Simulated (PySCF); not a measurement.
**C4H12N+ (tetramethylammonium) at 6 levels**

Wanted: a comparison of 6 runs (BHLYP/6-31G*, BLYP/6-31G*, PBE0/6-31G*, TPSS/6-31G*, r2SCAN/6-31G*, wB97X/6-31G*) of C4H12N+ (tetramethylammonium). 

The results are computed with PySCF 2.14.0.

1 further run of the same task is left out (set aside as unsound or not needed).

**1. The structure to begin with**

The species is C4H12N+ (17 atoms), meant as a singlet with charge +1. As SMILES, `C[N+](C)(C)C`. One bond was lengthened or shortened from a relaxed shape.

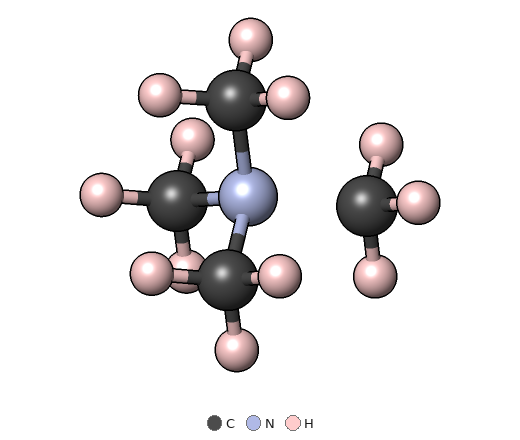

Viewed from a chosen angle; carbon dark grey, nitrogen light blue, hydrogen pink.

**2. A single-point energy at BHLYP/6-31G(d) (spherical functions) (run 1)**

job.py

```python
from pyscf import gto, dft

molecule = gto.M(
    atom=[
    ('C', (-0.436614, 0.492445, -1.434483)),
    ('N', (-0.202564, -0.061435, -0.071593)),
    ('C', (1.350380, 0.409550, 0.477270)),
    ('C', (-0.282534, -1.548165, -0.119333)),
    ('C', (-1.238914, 0.461865, 0.861767)),
    ('H', (-0.375494, 1.578435, -1.390123)),
    ('H', (0.324246, 0.104265, -2.109393)),
    ('H', (-1.425264, 0.189055, -1.774493)),
    ('H', (1.512860, -0.000060, 1.472720)),
    ('H', (1.399290, 1.496580, 0.509740)),
    ('H', (2.100630, 0.023780, -0.210770)),
    ('H', (-0.111224, -1.943775, 0.880277)),
    ('H', (0.478306, -1.921445, -0.802613)),
    ('H', (-1.271654, -1.838015, -0.469673)),
    ('H', (-1.059624, 0.052795, 1.854547)),
    ('H', (-2.221574, 0.157305, 0.505807)),
    ('H', (-1.173564, 1.548165, 0.889637)),
],
    verbose=4,
    max_memory=1860,
    charge=1,
    basis='6-31g*',
)

calc0 = dft.RKS(molecule)
calc0.xc = 'bhandhlyp'
calc0.grids.level = 5
calc0.conv_tol = 1e-10
calc0.kernel()
if not calc0.converged:
    calc0 = calc0.newton().run(calc0.mo_coeff, calc0.mo_occ)

e_final = calc0.e_tot
print('Final energy', e_final)
```

Started as:

```sh
$ OMP_NUM_THREADS=1 python job.py
```

Log:

```text
PySCF version 2.14.0

[... 83 lines left out ...]
converged SCF energy = -214.000123714315
Final energy -214.0001237143148
```

Wall time 72 s (1 thread of Intel Xeon at 2.50GHz (Skylake/Cascade Lake), shared host); peak memory 0.49 GiB.

**3. A single-point energy at BLYP/6-31G(d) (spherical functions) (run 2)**

calc.py

```python
from pyscf import gto, dft

mol = gto.M(
    atom='''
C   -0.436614   0.492445  -1.434483
N   -0.202564  -0.061435  -0.071593
C    1.350380   0.409550   0.477270
C   -0.282534  -1.548165  -0.119333
C   -1.238914   0.461865   0.861767
H   -0.375494   1.578435  -1.390123
H    0.324246   0.104265  -2.109393
H   -1.425264   0.189055  -1.774493
H    1.512860  -0.000060   1.472720
H    1.399290   1.496580   0.509740
H    2.100630   0.023780  -0.210770
H   -0.111224  -1.943775   0.880277
H    0.478306  -1.921445  -0.802613
H   -1.271654  -1.838015  -0.469673
H   -1.059624   0.052795   1.854547
H   -2.221574   0.157305   0.505807
H   -1.173564   1.548165   0.889637
''',
    basis='6-31g*',
    spin=0,
    charge=1,
    max_memory=1860,
    verbose=3,
)

mf = dft.RKS(mol)
mf.xc = 'blyp'
mf.conv_tol = 1e-10
mf.grids.level = 5
mf.kernel()
if not mf.converged:
    mf = mf.newton().run(mf.mo_coeff, mf.mo_occ)

energy = mf.e_tot
print('E = %.10f Eh' % energy)
```

Started as:

```sh
$ OMP_NUM_THREADS=1 python calc.py
```

Log:

```text
converged SCF energy = -214.008247729666
E = -214.0082477297 Eh
```

Run time: 78 s. Hardware: 1 thread of Intel Xeon at 2.50GHz (Skylake/Cascade Lake), shared host; peak memory 0.49 GiB.

Runs 3 to 5 aren't shown in full; the table further down has their settings and results.

**4. A single-point energy at wB97X/6-31G(d) (spherical functions) (run 6)**

input.py

```python
from pyscf import gto, dft

system = gto.M(
    atom='''
C     -0.436614     0.492445    -1.434483
N     -0.202564    -0.061435    -0.071593
C      1.350380     0.409550     0.477270
C     -0.282534    -1.548165    -0.119333
C     -1.238914     0.461865     0.861767
H     -0.375494     1.578435    -1.390123
H      0.324246     0.104265    -2.109393
H     -1.425264     0.189055    -1.774493
H      1.512860    -0.000060     1.472720
H      1.399290     1.496580     0.509740
H      2.100630     0.023780    -0.210770
H     -0.111224    -1.943775     0.880277
H      0.478306    -1.921445    -0.802613
H     -1.271654    -1.838015    -0.469673
H     -1.059624     0.052795     1.854547
H     -2.221574     0.157305     0.505807
H     -1.173564     1.548165     0.889637
''',
    charge=1,
    basis='6-31g*',
    verbose=3,
    max_memory=1860,
)

myscf = dft.RKS(system, xc='wb97x')
myscf.grids.level = 5
myscf.conv_tol = 1e-10
myscf.kernel()
if not myscf.converged:
    myscf = myscf.newton().run(myscf.mo_coeff, myscf.mo_occ)

e_final = myscf.e_tot
print('E = %.10f Eh' % e_final)
```

Started as:

```sh
$ OMP_NUM_THREADS=1 python input.py
```

Log:

```text
converged SCF energy = -214.086324480764
E = -214.0863244808 Eh
```

Wall time 1.9 min (1 thread of Intel Xeon at 2.50GHz (Skylake/Cascade Lake), shared host); peak memory 0.49 GiB.

**5. The series**

| run | level | energy (Eh) | HOMO energy (eV) | LUMO energy (eV) | HOMO–LUMO gap (eV) | wall time |
| --- | --- | --- | --- | --- | --- | --- |
| 1 | BHLYP/6-31G* (spherical functions) | -214.000124 | -16.67 | -2.79 | 13.88 | 72 s |
| 2 | BLYP/6-31G* (spherical functions) | -214.008248 | -13.88 | -5.20 | 8.69 | 78 s |
| 3 | PBE0/6-31G* (spherical functions) | -213.875159 | -15.40 | -4.13 | 11.27 | 69 s |
| 4 | TPSS/6-31G* (spherical functions) | -214.185830 | -14.12 | -5.07 | 9.05 | 2.5 min |
| 5 | r2SCAN/6-31G* (spherical functions) | -213.996971 | -14.32 | -5.07 | 9.25 | 2.1 min |
| 6 | wB97X/6-31G* (spherical functions) | -214.086324 | -17.84 | -1.77 | 16.08 | 1.9 min |

**6. Summary of results**

| quantity | value |
| --- | --- |
| run 6: total energy | -214.08632 Eh |
| run 6: HOMO energy | -17.84 eV |
| run 6: LUMO energy | -1.77 eV |
| run 6: HOMO–LUMO gap | 16.08 eV |

The HOMO–LUMO gap runs from 8.69 eV (BLYP/6-31G*) to 16.08 eV (wB97X/6-31G*). Totals of different functionals can't be ranked against each other. All runs together took 10 min, the longest 2.5 min.
